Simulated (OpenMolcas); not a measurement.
**A workflow on CH2BF3O (SMILES OC(F)B(F)F)**

Aim: a series of 12 runs (HF/ANO-R0, CASSCF(2,2)/ANO-R1, CASPT2[IPEA 0](2,2)/ANO-R1, MC-PDFT[tLSDA](2,2)/ANO-R1, PC-NEVPT2(2,2)/ANO-R1, CASPT2(2,2)/ANO-R1, CASPT2[IPEA 0.1](1,2)/ANO-R1, CASPT2[IPEA 0.1](2,2)/ANO-R1) of CH2BF3O. 

The calculation is run with OpenMolcas 26.06.

1 further run of the same task is left out (set aside as unsound or not needed).

## Step 1: The system as given

CH2BF3O: 8 atoms, total charge 0, spin state singlet. As SMILES, `OC(F)B(F)F`. The shape is that of a PBE0-D4/def2-TZVP optimisation. This is one conformer, not always the lowest.

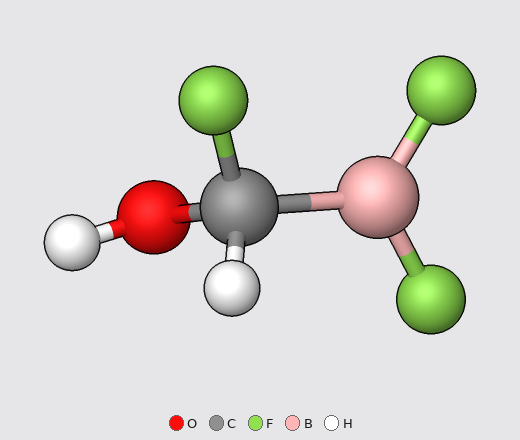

The structure, seen from a chosen angle (oxygen red, carbon grey, fluorine green, boron pink, hydrogen white).

## Step 2: A single-point energy at HF/ANO-R0 (sfX2C) (run 1)

The input, step1.inp:

```
* CH2BF3O Hartree-Fock
&GATEWAY
Coord
8
bohr
O     -0.37284296    -2.50180842     0.88099032
C      0.84376271    -0.31010406     0.16327234
F      2.20474347     0.68559264     2.16694895
B     -1.27273054     1.63650282    -0.74115059
F     -2.37727546     1.30221027    -2.94041385
F     -1.93318983     3.58726710     0.62927880
H      0.84168402    -3.84200218     1.07034088
H      2.24008135    -0.66556154    -1.33452459
Basis=ANO-R0
Group=NoSym
&SEWARD
&SCF
PrOrbitals=1 1
&LOCALISATION
Occupied
Freeze
Pipek-Mezey
&LOCALISATION
FileOrb=$Project.LocOrb
Virtual
Pipek-Mezey
```

Started as:

```console
$ export MOLCAS_MEM=1860
$ pymolcas step1.inp > step1.log
```

The log of the run:

```text
--- Start Module: gateway ---
[...]
--- Stop Module: gateway /rc=_RC_ALL_IS_WELL_ ---
[...]
      Basis functions           32
[...]
       Convergence after  11 Iterations
[...]
::    Total SCF energy                               -436.6626338531
[...]
      Total spin, S                                     0.0000000000
[...]
      Total electronic charge=   48.000000
      Total            charge=   -0.000000
[...]
      Dipole Moment (debye):
      Origin of the operator (angstrom)=   -0.2524    0.4085    0.0264
                   X=  7.1393E-01               Y= -1.0088E+00               Z= -4.7016E-01           Total=  1.3223E+00
      Quadrupole Moment (debye*angstrom):
[...]
--- Start Module: localisation ---
[...]
--- Stop Module: localisation /rc=_RC_ALL_IS_WELL_ ---
--- Start Module: localisation ---
[...]
--- Stop Module: localisation /rc=_RC_ALL_IS_WELL_ ---
[...]
```

Run time: 5.1 s. Hardware: 1 thread of Intel Xeon Platinum 8259CL at 2.50GHz (Skylake/Cascade Lake), shared host; peak memory 0.38 GiB.

## Step 3: The excited states at CASSCF(2,2)/ANO-R1 (sfX2C, RICD fitting, 3 states averaged) (run 2)

The input, step2.input:

```
&GATEWAY
  Coord
  8
  bohr
  O     -0.37284296    -2.50180842     0.88099032
  C      0.84376271    -0.31010406     0.16327234
  F      2.20474347     0.68559264     2.16694895
  B     -1.27273054     1.63650282    -0.74115059
  F     -2.37727546     1.30221027    -2.94041385
  F     -1.93318983     3.58726710     0.62927880
  H      0.84168402    -3.84200218     1.07034088
  H      2.24008135    -0.66556154    -1.33452459
  Basis
  ANO-R0
  Group
  NoSym

&SEWARD

&RASSCF
  FileOrb
  $CurrDir/step1.LocOrb
  Alter
  2
  1 16 24
  1 25 32
  Spin
  1
  Nactel
  2 0 0
  Inactive
  23
  Ras2
  2
  CIRoot
  3 3 1
  OrbListing
  Nothing
>>> COPY $Project.RunFile RUNFIL1
>>> COPY $Project.RasOrb INPORB

&GATEWAY
  Coord
  8
  bohr
  O     -0.37284296    -2.50180842     0.88099032
  C      0.84376271    -0.31010406     0.16327234
  F      2.20474347     0.68559264     2.16694895
  B     -1.27273054     1.63650282    -0.74115059
  F     -2.37727546     1.30221027    -2.94041385
  F     -1.93318983     3.58726710     0.62927880
  H      0.84168402    -3.84200218     1.07034088
  H      2.24008135    -0.66556154    -1.33452459
  Basis
  ANO-R1
  Group
  NoSym
  RICD

&SEWARD
>>> COPY $Project.RunFile RUNFIL2

&EXPBAS

&RASSCF
  FileOrb
  $Project.ExpOrb
  Spin
  1
  Nactel
  2 0 0
  Inactive
  23
  Ras2
  2
  CIRoot
  3 3 1
  OrbListing
  Nothing
  OrbAppear
  Compact
```

Started as:

```console
$ export MOLCAS_MEM=1860
$ pymolcas step2.input > step2.log
```

The log of the run:

```text
--- Start Module: gateway ---
[...]
--- Stop Module: gateway /rc=_RC_ALL_IS_WELL_ ---
[...]
      Basis functions           32
[...]
      Number of active orbitals                  2
[...]
      Spin quantum number                      0.0
[...]
      Active orbitals                            2
[...]
      Number of CSFs                             3
[...]
      Number of root(s) required                 3
[...]
      Convergence after 35 iterations
[...]
      Natural orbitals and occupation numbers for root  1
      sym 1:   1.999378   0.000622
      Natural orbitals and occupation numbers for root  2
      sym 1:   0.995393   1.004607
      Natural orbitals and occupation numbers for root  3
      sym 1:   0.000622   1.999378
      ************************************************************************************************************************
      *                                                    Final results                                                     *
[...]
::    RASSCF root number  1 Total energy:   -436.65529845
::    RASSCF root number  2 Total energy:   -436.36231066
::    RASSCF root number  3 Total energy:   -436.00330839
[...]
      Basis functions           94
[...]
--- Start Module: expbas ---
[...]
--- Start Module: rasscf ---
[...]
      Convergence after 26 iterations
[...]
      Natural orbitals and occupation numbers for root  1
      sym 1:   1.998712   0.001288
      Natural orbitals and occupation numbers for root  2
      sym 1:   0.997734   1.002266
      Natural orbitals and occupation numbers for root  3
      sym 1:   0.001288   1.998712
[...]
::    RASSCF root number  1 Total energy:   -437.49502144
::    RASSCF root number  2 Total energy:   -437.15608777
::    RASSCF root number  3 Total energy:   -436.75855905
[...]
      Total electronic charge=   48.000000
      Total            charge=   -0.000000
[...]
```

It took 29 s on 1 thread of Intel Xeon Platinum 8259CL at 2.50GHz (Skylake/Cascade Lake), shared host; peak memory 0.38 GiB.

The roots found:

```tsv
excited state	energy (eV)
1	9.223
2	20.040
```

Run 3 isn't shown in full; the table further down has it.

## Step 4: The vertical excitations at CASPT2[IPEA 0](2,2)/ANO-R1 (sfX2C, RICD fitting, casscf solver Home, ipea shift 0 Eh, pt2 variant XDW, 3 states averaged) (run 4)

The input, step4.inp:

```
&gateway
coord
8
bohr
O     -0.37284296    -2.50180842     0.88099032
C      0.84376271    -0.31010406     0.16327234
F      2.20474347     0.68559264     2.16694895
B     -1.27273054     1.63650282    -0.74115059
F     -2.37727546     1.30221027    -2.94041385
F     -1.93318983     3.58726710     0.62927880
H      0.84168402    -3.84200218     1.07034088
H      2.24008135    -0.66556154    -1.33452459
basis=ANO-R1
group=NoSym
ricd
&seward
&rasscf
fileorb=$CurrDir/step2.RasOrb
spin=1
nactel=2 0 0
inactive=23
ras2=2
ciroot=3 3 1
home
orblisting=Nothing
orbappear=Compact
&caspt2
xmultistate=all
dwms=10
dwtype=2
ipea=0
imaginary=0.2
```

Started as:

```console
$ export MOLCAS_MEM=1860
$ pymolcas step4.inp > step4.log
```

The log of the run:

```text
--- Start Module: gateway ---
[...]
      Basis functions           94
[...]
      Number of active orbitals                  2
[...]
      Spin quantum number                      0.0
[...]
      Active orbitals                            2
[...]
      Number of CSFs                             3
[...]
      Number of root(s) required                 3
[...]
      Convergence after  4 iterations
[...]
      printout of CI-coefficients larger than  0.05 for root  1
      energy=    -437.495022
      conf/sym  11     Coeff  Weight
             1  20   0.59522 0.35429
             2  ud  -0.70853 0.50201
             3  02   0.37908 0.14370
[...]
      Natural orbitals and occupation numbers for root  1
      sym 1:   1.998712   0.001288
      Natural orbitals and occupation numbers for root  2
      sym 1:   0.997732   1.002268
      Natural orbitals and occupation numbers for root  3
      sym 1:   0.001288   1.998712
      ************************************************************************************************************************
      *                                                    Final results                                                     *
[...]
::    RASSCF root number  1 Total energy:   -437.49502222
::    RASSCF root number  2 Total energy:   -437.15608681
::    RASSCF root number  3 Total energy:   -436.75855923
[...]
      Dipole Moment (debye):
      Origin of the operator (angstrom)=   -0.2524    0.4085    0.0264
                   X=  4.0597E+00               Y= -1.7114E+00               Z=  2.9481E-01           Total=  4.4155E+00
      Quadrupole Moment (debye*angstrom):
[...]
      Reference weight:           0.73690
[...]
::    XDW-CASPT2 Root  1     Total energy:   -438.48648728
::    XDW-CASPT2 Root  2     Total energy:   -438.21391280
::    XDW-CASPT2 Root  3     Total energy:   -437.88476656
[...]
```

It took 17 s on 1 thread of Intel Xeon Platinum 8259CL at 2.50GHz (Skylake/Cascade Lake), shared host; peak memory 0.084 GiB.

The roots found:

```tsv
excited state	energy (eV)
1	7.417
2	16.374
```

Runs 5 to 11 aren't shown in full; the table further down has their settings and results.

## Step 5: A calculation of the kind “spin-orbit” at CASPT2[IPEA 0.1](2,2)/ANO-R1 (sfX2C, RICD fitting, ipea shift 0.1 Eh, pt2 variant SS, 3 states averaged, second multiplicity 3) (run 12)

The input, step12.input:

```
* CH2BF3O CASPT2

&gateway
 coord
 8
 bohr
 O     -0.37284296    -2.50180842     0.88099032
 C      0.84376271    -0.31010406     0.16327234
 F      2.20474347     0.68559264     2.16694895
 B     -1.27273054     1.63650282    -0.74115059
 F     -2.37727546     1.30221027    -2.94041385
 F     -1.93318983     3.58726710     0.62927880
 H      0.84168402    -3.84200218     1.07034088
 H      2.24008135    -0.66556154    -1.33452459
 basis
 ANO-R1
 group
 NoSym
 ricd
 amfi
 angmom
 0.0 0.0 0.0

&seward

&rasscf
 fileorb
 $CurrDir/step2.RasOrb
 spin
 1
 nactel
 2 0 0
 inactive
 23
 ras2
 2
 ciroot
 3 3 1
 orblisting
 Nothing
 orbappear
 Compact

&caspt2
 multistate
 all
 nomultistate
 ipea
 0.1
 sig2
 0.3
>>> COPY $Project.JobMix JOB001

&rasscf
 fileorb
 $CurrDir/step2.RasOrb
 spin
 3
 nactel
 2 0 0
 inactive
 23
 ras2
 2
 orblisting
 Nothing
 orbappear
 Compact

&caspt2
 ipea
 0.1
 sig2
 0.3
>>> COPY $Project.JobMix JOB002

&rassi
 nrofjobiphs
 2 all
 spinorbit
 ejob
 socoupling
 1
```

Started as:

```console
$ export MOLCAS_MEM=1860
$ pymolcas step12.input > step12.log
```

The log of the run:

```text
--- Start Module: gateway ---
[...]
      Basis functions           94
[...]
      Number of active orbitals                  2
[...]
      Spin quantum number                      0.0
[...]
      Active orbitals                            2
[...]
      Number of CSFs                             3
[...]
      Number of root(s) required                 3
[...]
      Convergence after  4 iterations
[...]
      Natural orbitals and occupation numbers for root  1
      sym 1:   0.001288   1.998712
      Natural orbitals and occupation numbers for root  2
      sym 1:   0.997732   1.002268
      Natural orbitals and occupation numbers for root  3
      sym 1:   1.998712   0.001288
      ************************************************************************************************************************
      *                                                    Final results                                                     *
[...]
::    RASSCF root number  1 Total energy:   -437.49502222
::    RASSCF root number  2 Total energy:   -437.15608681
[...]
      Convergence after 19 iterations
[...]
      Natural orbitals and occupation numbers for root  1
      sym 1:   1.000000   1.000000
      ************************************************************************************************************************
      *                                                    Final results                                                     *
[...]
      Total electronic charge=   48.000000
      Total            charge=   -0.000000
[...]
--- Start Module: caspt2 ---
[...]
::    SO-RASSI State    3     Total energy:    -438.21462479998297
::    SO-RASSI State    4     Total energy:    -438.21462479038968
::    SO-RASSI State    5     Total energy:    -438.20827762946942
::    SO-RASSI State    6     Total energy:    -437.88188685166944
[...]
```

It took 26 s on 1 thread of Intel Xeon Platinum 8259CL at 2.50GHz (Skylake/Cascade Lake), shared host; peak memory 0.084 GiB.

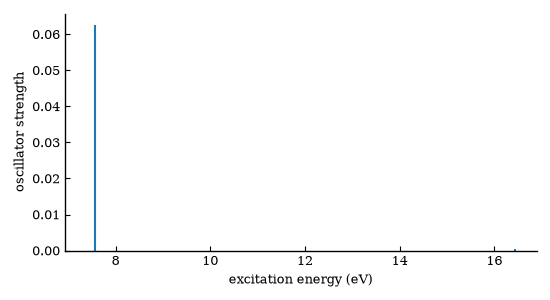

Vertical excitations as sticks.

The roots found:

```tsv
excited state	energy (eV)	strength	label
1	7.383	0.0000	triplet
2	7.556	0.0626	singlet
3	16.438	0.0004	singlet
```

## Step 6: Overview of the runs

```tsv
run	level	swaps	integral approximation	partner	energy (Eh)	dipole moment (D) of the reference	wall time
1	HF/ANO-R0 (sfX2C)	–	none	base	-436.662634	1.32	5.1 s
2	CASSCF(2,2)/ANO-R1 (sfX2C, RICD fitting, 3 states averaged)	2	RICD	base	-437.495021	2.51	29 s
3	CASSCF(2,2)/ANO-R1 (sfX2C, RICD fitting, 3 states averaged)	0	RICD	base	-437.495022	2.51	11 s
4	CASPT2[IPEA 0](2,2)/ANO-R1 (sfX2C, RICD fitting, casscf solver Home, ipea shift 0 Eh, pt2 variant XDW, 3 states averaged)	0	RICD	base	-438.486487	2.51	17 s
5	MC-PDFT[tLSDA](2,2)/ANO-R1 (sfX2C, RICD fitting, 3 states averaged)	0	RICD	base	-437.311455	2.51	19 s
6	CASSCF(2,2)/ANO-R1 (sfX2C, RICD fitting, 3 states averaged, root 1)	0	RICD	base	-437.495022	2.51	24 s
7	PC-NEVPT2(2,2)/ANO-R1 (sfX2C, RICD fitting, pt2 variant QD-PC-NEVPT2, 3 states averaged)	0	RICD	base	-438.489994	2.51	13 s
8	CASPT2(2,2)/ANO-R1 (sfX2C, RICD fitting, ipea shift 0.25 Eh, pt2 variant SS, real shift 0.2 Eh)	0	RICD	C2–H8 1.65 Å	-438.418802	2.13	17 s
9	CASPT2[IPEA 0](2,2)/ANO-R1 (sfX2C, RICD fitting, ipea shift 0 Eh, pt2 variant XMS, 3 states averaged)	0	RICD	base	-438.500883	2.51	16 s
10	CASPT2(2,2)/ANO-R1 (sfX2C, RICD fitting, ipea shift 0.25 Eh, pt2 variant XDW, 3 states averaged, weight exponent 50)	0	RICD	base	-438.482925	2.51	19 s
11	CASPT2[IPEA 0.1](1,2)/ANO-R1 (sfX2C, RICD fitting, ipea shift 0.1 Eh, pt2 variant SS)	0	RICD	cation	-438.056520	–	16 s
12	CASPT2[IPEA 0.1](2,2)/ANO-R1 (sfX2C, RICD fitting, ipea shift 0.1 Eh, pt2 variant SS, 3 states averaged, second multiplicity 3)	0	RICD	base	-438.485956	–	26 s
```

## Step 7: Outcome

```
                                                                               quantity          value
                  run 12, CASPT2[IPEA 0.1](2,2)/ANO-R1: energy of the lowest of 4 roots  -438.48596 Eh
run 12, CASPT2[IPEA 0.1](2,2)/ANO-R1: lowest excitation energy within this active space        7.38 eV
```

What this shows: In run 1 the basis is minimal, so the values are rough. All runs together took 3.6 min, the longest 29 s.
